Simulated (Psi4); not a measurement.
**Property calculation of GaH2F (part 1 of 2)**

System: GaH2F.
Method: OLCCD/jun-cc-pVDZ, RHF, DKH3 (Psi4 1.11).

The geometry comes from this level: GFN2-xTB.

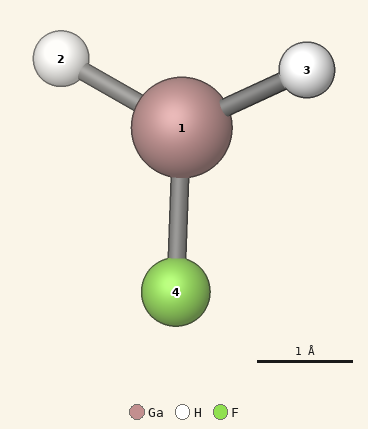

*The structure (ball-and-stick view, seen at a tilt; atoms are numbered from 1 in the order of the input). Sticks mark near contacts.*

**Input file (run.py)**
```python
import psi4

psi4.set_memory('1600 MB')
psi4.set_num_threads(1)
psi4.core.set_output_file('run.log', False)

geom = psi4.geometry("""
Ga     0.09681067     0.16111805     0.00149288
H      2.99880639    -0.11330798     0.02621050
H     -1.50699989     2.59569001    -0.03586700
F     -1.58863606    -2.64350008     0.00814472
units bohr
symmetry c1
""")

psi4.set_options({
    'basis': 'jun-cc-pVDZ',
    'reference': 'rhf',
    'scf_type': 'df',
    'cc_type': 'conv',
    'df_basis_mp2': 'def2-svp-ri',
    'df_basis_scf': 'def2-universal-jfit',
    'soscf': True,
    'relativistic': 'dkh',
    'dkh_order': 3,
})

e_tot, wfn = psi4.energy('olccd', return_wfn=True)
psi4.oeprop(wfn, 'MULTIPOLE(3)', 'DIPOLE', 'MULLIKEN_CHARGES', 'MAYER_INDICES', 'NO_OCCUPATIONS')
print('E =', round(e_tot, 9))
for k, v in sorted(psi4.core.scalar_variables().items()):
    print(f'{k:45s} {v:18.10f}')
```

Machine: 1 thread of AMD EPYC (Zen 3), 24 GiB of memory available, shared host.

Launch command:
```bash
python run.py
```

**What the program printed**
```
Relativistic analytic gradients are not implemented yet, re-routing to finite differences.

   => Loading Basis Set <=

    Name: JUN-CC-PVDZ
    Role: ORBITAL
    Keyword: BASIS

         ---------------------------------------------------------
                                   SCF
                              RHF Reference
                        1 Threads,   1525 MiB Core
         ---------------------------------------------------------

  ==> Geometry <==

    Molecular point group: c1
    Full point group: C1

    Geometry (in Bohr), charge = 0, multiplicity = 1:

       Center              X                  Y                   Z               Mass
    ------------   -----------------  -----------------  -----------------  -----------------
         GA           0.341478546251     0.568228028839    -0.001263438110    68.925573500000
         H            3.243474266251     0.293801998839     0.023454181890     1.007825032230
         H           -1.262332013749     3.002799988839    -0.038623318110     1.007825032230
         F           -1.343968183749    -2.236390101161     0.005388401890    18.998403162730

  Running in c1 symmetry.

  Rotational constants: A =      4.32140  B =      0.36030  C =      0.33257 [cm^-1]
  Rotational constants: A = 129552.35490  B =  10801.50924  C =   9970.23757 [MHz]
  Nuclear repulsion =  110.158828920347531

  Charge       = 0
  Multiplicity = 1
  Electrons    = 42
  Nalpha       = 21
  Nbeta        = 21

  ==> Algorithm <==

  SCF Algorithm Type is DF.
  DIIS enabled.
  MOM disabled.
  Fractional occupation disabled.
  Guess Type is SAD.
  Energy threshold   = 1.00e-08
  Density threshold  = 1.00e-08
  Integral threshold = 1.00e-12

  ==> Primary Basis <==

  Basis Set: JUN-CC-PVDZ
    Blend: JUN-CC-PVDZ
    Number of shells: 27
    Number of basis functions: 59
    Number of Cartesian functions: 62
    Spherical Harmonics?: true
    Max angular momentum: 2

   => Loading Basis Set <=

    Name: DEF2-UNIVERSAL-JFIT
    Role: JKFIT
    Keyword: DF_BASIS_SCF

   => Loading Basis Set <=

    Name: (JUN-CC-PVDZ AUX)
    Role: DECON
    Keyword: BASIS_RELATIVISTIC

  ==> Integral Setup <==

  DFHelper Memory: AOs need 0.004 GiB; user supplied 1.118 GiB.
  SCF_SUBTYPE=INCORE selected. In-core MEM_DF algorithm will be used.
  Using in-core AOs.

  ==> MemDFJK: Density-Fitted J/K Matrices <==

    J tasked:                   Yes
    K tasked:                   Yes
    wK tasked:                   No
    Memory [MiB]:              1144
    Algorithm:                 Core
    Schwarz Cutoff:           1E-12
    Mask sparsity (%):       0.0000
    Fitting Condition:        1E-10

   => Auxiliary Basis Set <=

  Basis Set: DEF2-UNIVERSAL-JFIT
    Blend: DEF2-UNIVERSAL-JFIT
    Number of shells: 43
    Number of basis functions: 129
    Number of Cartesian functions: 158
    Spherical Harmonics?: true
    Max angular momentum: 4

    Computing 3-order Douglas-Kroll-Hess integrals.
    Adding Douglas-Kroll-Hess corrections to the potential integrals.
  Minimum eigenvalue in the overlap matrix is 5.8805836783E-03.
  Reciprocal condition number of the overlap matrix is 1.3157333654E-03.
    Using symmetric orthogonalization.

  ==> Pre-Iterations <==

  SCF Guess: Superposition of Atomic Densities via on-the-fly atomic UHF (no occupation information).

   -------------------------
    Irrep   Nso     Nmo
   -------------------------
     A         59      59
   -------------------------
    Total      59      59
   -------------------------

  ==> Iterations <==

                           Total Energy        Delta E     RMS |[F,P]|

   @DF-RHF iter SAD: -2016.92344866644316   -2.01692e+03   0.00000e+00
   @DF-RHF iter   1: -2019.95716103987752   -3.03371e+00   1.84632e-02 DIIS/ADIIS
   @DF-RHF iter   2: -2020.32907930917668   -3.71918e-01   1.62664e-02 DIIS/ADIIS
   @DF-RHF iter   3: -2020.60716996135147   -2.78091e-01   1.49029e-03 DIIS/ADIIS
   @DF-RHF iter   4: -2020.61106901811127   -3.89906e-03   3.05485e-04 SOSCF, nmicro=5
   @DF-RHF iter   5: -2020.61123072982127   -1.61712e-04   1.95974e-06 SOSCF, nmicro=5
   @DF-RHF iter   6: -2020.61123073807335   -8.25207e-09   4.78998e-08 SOSCF, nmicro=5
   @DF-RHF iter   7: -2020.61123073807585   -2.50111e-12   9.43720e-10 SOSCF, nmicro=conv
  Energy and wave function converged.

  ==> Post-Iterations <==

    Orbital Energies [Eh]
    ---------------------

    Doubly Occupied:

       1A   -380.014804     2A    -47.264446     3A    -41.292767
       4A    -41.282381     5A    -41.276148     6A    -26.281949
       7A     -6.235918     8A     -4.316253     9A     -4.303995
      10A     -4.302270    11A     -1.534725    12A     -0.962546
      13A     -0.949558    14A     -0.946268    15A     -0.943479
      16A     -0.930778    17A     -0.675035    18A     -0.610081
      19A     -0.597801    20A     -0.541654    21A     -0.451008

    Virtual:

      22A      0.015851    23A      0.035906    24A      0.041131
      25A      0.055029    26A      0.068754    27A      0.128224
      28A      0.157118    29A      0.232477    30A      0.295636
      31A      0.299712    32A      0.310475    33A      0.392478
      34A      0.399289    35A      0.421841    36A      0.427902
      37A      0.460171    38A      0.536088    39A      0.579985
      40A      0.588257    41A      0.626626    42A      0.768468
      43A      1.013338    44A      1.036105    45A      1.604851
      46A      1.611185    47A      1.721876    48A      1.742693
      49A      1.792755    50A      1.882910    51A      1.923526
      52A      2.046329    53A      2.156799    54A      2.709174
      55A      4.049555    56A      4.055710    57A      4.068328
      58A      4.091415    59A      4.196169

    Final Occupation by Irrep:
              A
    DOCC [    21 ]
    NA   [    21 ]
    NB   [    21 ]

  @DF-RHF Final Energy: -2020.61123073807585

   => Energetics <=

    Nuclear Repulsion Energy =            110.1588289203475313
    One-Electron Energy =               -3050.1123912044199642
    Two-Electron Energy =                 919.3423315459968990
    Total Energy =                      -2020.6112307380758466

Computation Completed

Properties will be evaluated at   0.000000,   0.000000,   0.000000 [a0]

Properties computed using the SCF density matrix

 Multipole Moments:

 ------------------------------------------------------------------------------------
     Multipole            Electronic (a.u.)      Nuclear  (a.u.)        Total (a.u.)
 ------------------------------------------------------------------------------------

 L = 1.  Multiply by 2.5417464519 to convert [e a0] to [Debye]
 Dipole X            :          0.0411892            0.4712635            0.5124528
 Dipole Y            :          0.0686373            0.7841600            0.8527973
 Dipole Z            :          0.0057946           -0.0058401           -0.0000455
 Magnitude           :                                                    0.9949227

 ------------------------------------------------------------------------------------

	total time  =          2 seconds =       0.03 minutes
   => Loading Basis Set <=

    Name: (JUN-CC-PVDZ AUX)
    Role: DECON
    Keyword: BASIS_RELATIVISTIC

 MINTS: Wrapper to libmints.

   Calculation information:
      Number of threads:                 1
      Number of atoms:                   4
      Number of AO shells:              27
      Number of SO shells:              27
      Number of primitives:            126
      Number of atomic orbitals:        62
      Number of basis functions:        59

      Number of irreps:                  1
      Integral cutoff                 1.00e-12
      Number of functions per irrep: [  59 ]

 OEINTS: Overlap, kinetic, potential, dipole, and quadrupole integrals
         stored in file 35.

      Computing two-electron integrals...done
      Computed 1440636 non-zero two-electron integrals.
        Stored in file 33.

  Module OCC Options:
  ----------------------------------------------------------------------------
  ACTIVE                        => (empty)
  BASIS_RELATIVISTIC            => (empty)
  BENCH                         => (empty)
  CACHELEVEL                    => (empty)
  CCL_ENERGY                    => (empty)
  CC_MAXITER                    => (empty)
  CC_TYPE                       => CONV            !
  CEPA_OS_SCALE                 => (empty)
  CEPA_SOS_SCALE                => (empty)
  CEPA_SS_SCALE                 => (empty)
  CEPA_TYPE                     => (empty)
  CI_TYPE                       => (empty)
  CUBEPROP_BASIS_FUNCTIONS      => (empty)
  CUBEPROP_FILEPATH             => (empty)
  CUBEPROP_ISOCONTOUR_THRESHOLD => (empty)
  CUBEPROP_ORBITALS             => (empty)
  CUBEPROP_TASKS                => (empty)
  CUBIC_BASIS_TOLERANCE         => (empty)
  CUBIC_BLOCK_MAX_POINTS        => (empty)
  CUBIC_GRID_OVERAGE            => (empty)
  CUBIC_GRID_SPACING            => (empty)
  CUTOFF                        => (empty)
  DDX                           => (empty)
  DEBUG                         => (empty)
  DERTYPE                       => (empty)
  DF_BASIS_CC                   => (empty)
  DIE_IF_NOT_CONVERGED          => (empty)
  DIIS_MAX_VECS                 => (empty)
  DIIS_MIN_VECS                 => (empty)
  DKH_ORDER                     => 3               !
  DOCC                          => (empty)
  DO_DIIS                       => (empty)
  DO_LEVEL_SHIFT                => (empty)
  DO_SCS                        => (empty)
  DO_SOS                        => (empty)
  E3_SCALE                      => (empty)
  EA_POLES                      => (empty)
  EKT_EA                        => (empty)
  EKT_IP                        => (empty)
  EP_EA_POLES                   => (empty)
  EP_IP_POLES                   => (empty)
  EP_MAXITER                    => (empty)
  EXTERNAL_POTENTIAL_SYMMETRY   => (empty)
  E_CONVERGENCE                 => 1e-06           !
  FREEZE_CORE                   => (empty)
  FREEZE_CORE_POLICY            => (empty)
  FROZEN_DOCC                   => (empty)
  FROZEN_UOCC                   => (empty)
  INTEGRAL_PACKAGE              => (empty)
  IP_POLES                      => (empty)
  LEVEL_SHIFT                   => (empty)
  LITERAL_CFOUR                 => (empty)
  LS_THC_BASIS_TOLERANCE        => (empty)
  LS_THC_DF                     => (empty)
  LS_THC_PRUNING_SCHEME         => (empty)
  LS_THC_RADIAL_POINTS          => (empty)
  LS_THC_SPHERICAL_POINTS       => (empty)
  LS_THC_S_EPSILON              => (empty)
  LS_THC_WEIGHTS_TOLERANCE      => (empty)
  MAT_NUM_COLUMN_PRINT          => (empty)
  MAX_MOGRAD_CONVERGENCE        => (empty)
  MAX_RADIAL_MOMENT             => (empty)
  MBIS_D_CONVERGENCE            => (empty)
  MBIS_MAXITER                  => (empty)
  MBIS_PRUNING_SCHEME           => (empty)
  MBIS_RADIAL_POINTS            => (empty)
  MBIS_SPHERICAL_POINTS         => (empty)
  MOGRAD_DAMPING                => (empty)
  MOLDEN_WITH_VIRTUAL           => (empty)
  MO_MAXITER                    => (empty)
  MO_READ                       => (empty)
  MO_STEP_MAX                   => (empty)
  MO_WRITE                      => (empty)
  MP2_OS_SCALE                  => (empty)
  MP2_SOS_SCALE                 => (empty)
  MP2_SOS_SCALE2                => (empty)
  MP2_SS_SCALE                  => (empty)
  MP2_TYPE                      => (empty)
  MP_TYPE                       => (empty)
  NAT_ORBS                      => (empty)
  NUM_FROZEN_DOCC               => (empty)
  NUM_FROZEN_UOCC               => (empty)
  NUM_GPUS                      => (empty)
  OCC_ORBS_PRINT                => (empty)
  OEPROP                        => (empty)
  OPT_METHOD                    => (empty)
  ORBITAL_OPTIMIZER_PACKAGE     => (empty)
  ORB_OPT                       => TRUE            !
  ORB_RESP_SOLVER               => (empty)
  ORTH_TYPE                     => (empty)
  OS_SCALE                      => (empty)
  PARENT_SYMMETRY               => (empty)
  PCG_BETA_TYPE                 => (empty)
  PCG_CONVERGENCE               => (empty)
  PCG_MAXITER                   => (empty)
  PCM                           => (empty)
  PE                            => (empty)
  PRINT                         => (empty)
  PRINT_NOONS                   => (empty)
  PROPERTIES                    => (empty)
  PROPERTIES_ORIGIN             => (empty)
  PUREAM                        => (empty)
  QC_MODULE                     => (empty)
  RAS1                          => (empty)
  RAS2                          => (empty)
  RAS3                          => (empty)
  RAS4                          => (empty)
  RELATIVISTIC                  => DKH             !
  RELAXED                       => (empty)
  REMP_A                        => (empty)
  RESTRICTED_DOCC               => (empty)
  RESTRICTED_UOCC               => (empty)
  RMS_MOGRAD_CONVERGENCE        => (empty)
  R_CONVERGENCE                 => (empty)
  SCF_TYPE                      => DF              !
  SCREENING                     => (empty)
  SCS_TYPE                      => (empty)
  SOCC                          => (empty)
  SOS_TYPE                      => (empty)
  SPIN_SCALE_TYPE               => NONE            !
```

Time and hardware: the Psi4 run behind this (4 atoms in its input) took 21 s of wall time on one thread of AMD EPYC 7B13 (Zen 3). The machine was shared with other jobs.
